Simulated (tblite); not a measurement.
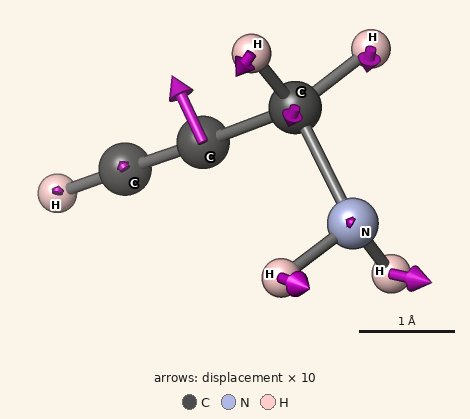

A relaxation of C₃H₅N. The starting structure is drawn; purple arrows show the displacements, 10 times their true length. The two geometries are superimposed by the best rigid fit.

A ball-and-stick model, seen from a free direction.

These are results of GFN2-xTB geometry optimisation, gas phase (tblite 0.8.0), not measurements. 

**What did the optimiser do to the structure, and how much energy did it gain?**

After 27 geometry steps the energy has fallen by 1.31 kcal/mol. The largest move after the best rigid fit is that of a C atom, 0.081 Å. Largest moves by element: C 0.081 Å, H 0.053 Å, N 0.009 Å. Near-neighbour distances that change, for instance: C–N 1.474 → 1.458 Å, C–C 1.211 → 1.197 Å, H–N 1.007 → 1.015 Å, C–H 1.090 → 1.096 Å. Bond angles that change, for instance: C–C–N 109.4° → 114.0°, C–C–C 178.6° → 174.2°, C–C–H 111.8° → 109.2°.
